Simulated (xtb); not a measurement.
Energy and gradient calculation of C₃H₃FSZn

C₃H₃FSZn, SMILES F[C]1([ZnH])C=CS1, computed with GFN2-xTB, GBSA solvent dmso (xtb 6.7.1).

The geometry was optimised with GFN2-xTB.

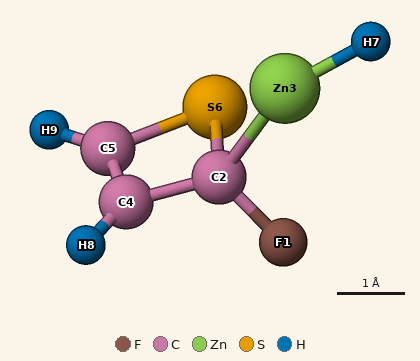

**Figure 1.** The input geometry (ball-and-stick view, seen at a tilt; atoms are numbered from 1 in the order of the input). Sticks mark near contacts. Bond lengths as drawn: C–C 1.34 to 1.47 Å, C–F 1.39 Å, C–H 1.07 Å, C–S 1.77 to 1.90 Å, C–Zn 2.00 Å and H–Zn 1.51 Å.

**Input (struc.xyz)**
```
9
start
F     -0.46652000    -0.88896000     1.63405500
C     -0.10514400    -0.09512900     0.55596500
Zn     1.58964400     0.67608100     1.29214500
C     -1.14694500     0.31552300    -0.40079600
C     -0.62240700    -0.18912100    -1.52423400
S      0.72862800    -1.08671600    -0.82790700
H      2.86693900     0.44451100     2.05548800
H     -2.00171800     0.93919300    -0.21481200
H     -0.84248600    -0.11538200    -2.56991300
```

**File xcontrol**
```
$chrg 0
$spin 0
$gbsa
   gbsagrid=tight
$end
```

Machine: 1 thread of Intel Xeon @ 2.50GHz (Skylake/Cascade Lake), 189 GiB of memory available, shared host.

Launched with:
```bash
xtb struc.xyz --gbsa dmso --grad --input xcontrol --gfn 2 -P 1 > out.txt
```

**The program's output**
```
* xtb version 6.7.1
   ID    Z sym.   atoms
    1    9 F      1
    2    6 C      2, 4, 5
    3   30 Zn     3
    4   16 S      6
    5    1 H      7-9

           -------------------------------------------------
          |                Calculation Setup                |
           -------------------------------------------------

          program call               : xtb struc.xyz --gbsa dmso --grad --input xcontrol --gfn 2 -P 1
          coordinate file            : struc.xyz
          omp threads                :                     1

molecular fragmentation (1/2 indicates fragments):
111111211
# atoms in fragment 1/2:     8     1
 fragment masses (1/2) :      154.49        1.01
CMA distance (Bohr)    :   5.324
constraining FC (au)   :  0.0500

           -------------------------------------------------
          |                 G F N 2 - x T B                 |
           -------------------------------------------------

      * Hamiltonian:
        H0-scaling (s, p, d)           1.850000    2.230000    2.230000
        zeta-weighting                 0.500000
      * Dispersion:
        s8                             2.700000
        a1                             0.520000
        a2                             5.000000
        s9                             5.000000
      * Repulsion:
        kExp                           1.500000    1.000000
        rExp                           1.000000
      * Coulomb:
        alpha                          2.000000
        third order                    shell-resolved
        anisotropic                    true
        a3                             3.000000
        a5                             4.000000
        cn-shift                       1.200000
        cn-exp                         4.000000
        max-rad                        5.000000

      * Solvation model:               GBSA
        Solvent                        dmso
        Parameter file                 internal GFN2-xTB/GBSA
        Dielectric constant                4.6680E+01
        Reference state                gsolv [1 M gas/solution]
        Free energy shift                  5.1617E-03 Eh       3.2390E+00 kcal/mol
        Temperature                        2.9815E+02 K
        Density                            1.1000E+00 kg/L
        Solvent mass                       7.8130E+01 g/mol
        Interaction kernel             Still
        Born radius scaling (c1)           1.6395E+00
        Born radii integrator          GBOBC
        Born offset                        2.2292E-03 a0       4.2127E-03 AA
        H-bond correction              true
        Ion screening                  false
        Surface tension                    1.0000E-05 Eh       1.5569E+01 dyn/cm
        Grid points                               974 per atom

          ...................................................
          :                      SETUP                      :
          :.................................................:
          :  # basis functions                  33          :
          :  # atomic orbitals                  32          :
          :  # shells                           16          :
          :  # electrons                        30          :
          :  max. iterations                   250          :
          :  Hamiltonian                  GFN2-xTB          :
          :  restarted?                      false          :
          :  GBSA solvation                   true          :
          :  PC potential                    false          :
          :  electronic temp.          300.0000000     K    :
          :  accuracy                    1.0000000          :
          :  -> integral cutoff          0.2500000E+02      :
          :  -> integral neglect         0.1000000E-07      :
          :  -> SCF convergence          0.1000000E-05 Eh   :
          :  -> wf. convergence          0.1000000E-03 e    :
          :  Broyden damping             0.4000000          :
          :  net charge                          0          :
          :  unpaired electrons                  0          :
          ...................................................

 iter      E             dE          RMSdq      gap      omega  full diag
   1    -16.4333277 -0.164333E+02  0.132E+01    3.25       0.0  T
   2    -16.4547503 -0.214226E-01  0.710E+00    3.34       1.0  T
   3    -16.3524258  0.102325E+00  0.515E+00    3.10       1.0  T
   4    -16.5378783 -0.185453E+00  0.122E+00    3.23       1.0  T
   5    -16.5399089 -0.203066E-02  0.809E-01    3.26       1.0  T
   6    -16.5399863 -0.773866E-04  0.437E-01    3.28       1.0  T
   7    -16.5405952 -0.608862E-03  0.155E-01    3.27       1.0  T
   8    -16.5406442 -0.490039E-04  0.939E-02    3.29       1.0  T
   9    -16.5406580 -0.138404E-04  0.345E-02    3.29       1.0  T
  10    -16.5406591 -0.108274E-05  0.189E-02    3.29       1.8  T
  11    -16.5406594 -0.278547E-06  0.601E-03    3.29       5.5  T
  12    -16.5406594 -0.228786E-07  0.153E-03    3.29      21.8  T
  13    -16.5406594 -0.109515E-07  0.347E-04    3.29      96.1  T
  14    -16.5406594 -0.151758E-09  0.134E-04    3.29     248.8  T

   *** convergence criteria satisfied after 14 iterations ***

         #    Occupation            Energy/Eh            Energy/eV
      -------------------------------------------------------------
         1        2.0000           -0.8323033             -22.6481
       ...           ...                  ...                  ...
         9        2.0000           -0.5091367             -13.8543
        10        2.0000           -0.4955299             -13.4841
        11        2.0000           -0.4799450             -13.0600
        12        2.0000           -0.4559259             -12.4064
        13        2.0000           -0.4424405             -12.0394
        14        2.0000           -0.3951293             -10.7520
        15        2.0000           -0.3797908             -10.3346 (HOMO)
        16                         -0.2590034              -7.0478 (LUMO)
        17                         -0.2467218              -6.7136
        18                         -0.2133499              -5.8055
        19                         -0.1441588              -3.9228
        20                         -0.0853896              -2.3236
       ...                                ...                  ...
        32                          0.7072276              19.2446
      -------------------------------------------------------------
                  HL-Gap            0.1207874 Eh            3.2868 eV
             Fermi-level           -0.3193971 Eh           -8.6912 eV

 SCC (total)                   0 d,  0 h,  0 min,  0.010 sec
 SCC setup                      ...        0 min,  0.001 sec (  6.048%)
 Dispersion                     ...        0 min,  0.000 sec (  0.592%)
 classical contributions        ...        0 min,  0.000 sec (  0.181%)
 integral evaluation            ...        0 min,  0.001 sec ( 12.270%)
 iterations                     ...        0 min,  0.005 sec ( 53.760%)
 molecular gradient             ...        0 min,  0.003 sec ( 25.877%)
 printout                       ...        0 min,  0.000 sec (  1.129%)

         :::::::::::::::::::::::::::::::::::::::::::::::::::::
         ::                     SUMMARY                     ::
         :::::::::::::::::::::::::::::::::::::::::::::::::::::
         :: total energy             -16.406625528718 Eh    ::
         :: total w/o Gsasa/hb       -16.399868407606 Eh    ::
         :: gradient norm              0.007084414799 Eh/a0 ::
         :: HOMO-LUMO gap              3.286791960239 eV    ::
         ::.................................................::
         :: SCC energy               -16.540656400420 Eh    ::
         :: -> isotropic ES            0.050560119081 Eh    ::
         :: -> anisotropic ES         -0.000102215752 Eh    ::
         :: -> anisotropic XC          0.005204101870 Eh    ::
         :: -> dispersion             -0.006775247465 Eh    ::
         :: -> Gsolv                  -0.009734635705 Eh    ::
         ::    -> Gelec               -0.002977514593 Eh    ::
         ::    -> Gsasa               -0.011432710328 Eh    ::
         ::    -> Ghb                 -0.000486148929 Eh    ::
         ::    -> Gshift               0.005161738145 Eh    ::
         :: repulsion energy           0.134030871703 Eh    ::
         :: add. restraining           0.000000000000 Eh    ::
         :: total charge              -0.000000000000 e     ::
         :::::::::::::::::::::::::::::::::::::::::::::::::::::

           -------------------------------------------------
          |                Property Printout                |
           -------------------------------------------------

    * Orbital Energies and Occupations

         #    Occupation            Energy/Eh            Energy/eV
      -------------------------------------------------------------
         1        2.0000           -0.8323033             -22.6481
       ...           ...                  ...                  ...
         3        2.0000           -0.6515154             -17.7286
         4        2.0000           -0.6074710             -16.5301
         5        2.0000           -0.5699471             -15.5091
         6        2.0000           -0.5551785             -15.1072
         7        2.0000           -0.5485252             -14.9261
         8        2.0000           -0.5368343             -14.6080
         9        2.0000           -0.5091367             -13.8543
        10        2.0000           -0.4955299             -13.4841
        11        2.0000           -0.4799450             -13.0600
        12        2.0000           -0.4559259             -12.4064
        13        2.0000           -0.4424405             -12.0394
        14        2.0000           -0.3951293             -10.7520
        15        2.0000           -0.3797908             -10.3346 (HOMO)
        16                         -0.2590034              -7.0478 (LUMO)
        17                         -0.2467218              -6.7136
        18                         -0.2133499              -5.8055
        19                         -0.1441588              -3.9228
        20                         -0.0853896              -2.3236
        21                         -0.0362613              -0.9867
        22                         -0.0288844              -0.7860
        23                          0.0067854               0.1846
        24                          0.0289295               0.7872
        25                          0.0740214               2.0142
        26                          0.1442461               3.9251
       ...                                ...                  ...
        32                          0.7072276              19.2446
      -------------------------------------------------------------
                  HL-Gap            0.1207874 Eh            3.2868 eV
             Fermi-level           -0.3193971 Eh           -8.6912 eV

     #   Z          covCN         q      C6AA      α(0)
     1   9 F        0.844    -0.236    11.614     4.026
     2   6 C        3.767     0.107    18.855     6.189
     3  30 Zn       2.106     0.262   122.064    21.582
     4   6 C        3.338    -0.061    26.856     8.201
     5   6 C        3.096    -0.002    27.962     8.666
     6  16 S        2.718    -0.181   148.711    20.525
     7   1 H        0.886    -0.022     3.481     2.920
     8   1 H        0.926     0.064     2.151     2.293
     9   1 H        0.926     0.068     2.104     2.268

 Mol. C6AA /au·bohr⁶  :       2106.058556
 Mol. C8AA /au·bohr⁸  :      84802.748920
 Mol. α(0) /au        :         76.670696

Wiberg/Mayer (AO) data.
largest (>0.10) Wiberg bond orders for each atom

 ---------------------------------------------------------------------------
     #   Z sym  total        # sym  WBO       # sym  WBO       # sym  WBO
 ---------------------------------------------------------------------------
     1   9 F    1.111 --     2 C    0.904     3 Zn   0.117
     2   6 C    3.733 --     4 C    1.068     6 S    0.922     1 F    0.904
                             3 Zn   0.623     7 H    0.164
     3  30 Zn   1.702 --     7 H    0.787     2 C    0.623     6 S    0.117
                             1 F    0.117
     4   6 C    3.973 --     5 C    1.784     2 C    1.068     8 H    0.960
                             6 S    0.114
     5   6 C    3.944 --     4 C    1.784     6 S    1.066     9 H    0.964
     6  16 S    2.313 --     5 C    1.066     2 C    0.922     3 Zn   0.117
                             4 C    0.114
     7   1 H    0.999 --     3 Zn   0.787     2 C    0.164
     8   1 H    0.996 --     4 C    0.960
     9   1 H    0.995 --     5 C    0.964
 ---------------------------------------------------------------------------

Topologies differ in total number of bonds
Writing topology from bond orders to xtbtopo.mol

molecular dipole:
                 x           y           z       tot (Debye)
 q only:        0.389       1.129      -0.086
   full:       -0.038       1.243      -0.228       3.215
molecular quadrupole (traceless):
                xx          xy          yy          xz          yz          zz
 q only:        2.304       1.112      -1.941       4.485       2.135      -0.362
  q+dip:        1.780       0.761      -1.531       3.617       1.905      -0.249
   full:       -0.472       0.979       0.104       2.087       1.964       0.368

           -------------------------------------------------
          | TOTAL ENERGY              -16.406625528718 Eh   |
          | GRADIENT NORM               0.007084414799 Eh/α |
          | HOMO-LUMO GAP               3.286791960239 eV   |
           -------------------------------------------------

------------------------------------------------------------------------
------------------------------------------------------------------------
 total:
 *  cpu-time:     0 d,  0 h,  0 min,  0.027 sec
 * ratio c/w:     0.969 speedup
 SCF:
 *  cpu-time:     0 d,  0 h,  0 min,  0.010 sec
 * ratio c/w:     0.998 speedup
```

**Standard error**
```
normal termination of xtb
```

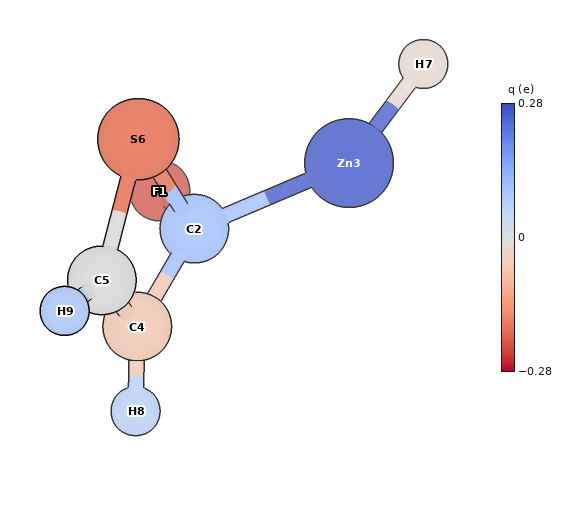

**Figure 2.** Mulliken charges, as the colour of each atom (ball-and-stick view, seen at a tilt; atoms are numbered from 1 in the order of the input). By element: F −0.24, C −0.06 to +0.11, Zn +0.26, S −0.18 and H −0.02 to +0.07 e.

**Key numbers**

- outcome: converged
- electrons treated: 30
- total energy: −16.406626 hartree
- dispersion energy: −0.006775 hartree
- solvation energy: −0.009735 hartree
- basis functions: 33
- largest force: 0.223 eV/Å
- HOMO: −10.33 eV
- LUMO: −7.05 eV
- dipole moment: 3.21 D
- peak memory: 0.071 GiB

**Notes**

Settings chosen away from the usual ones: method = gfn2-xtb; task = gradient; x = {"surface_grid": "tight"}; geo = {"prev": "A"}; sm = GBSA; solvent = dmso.
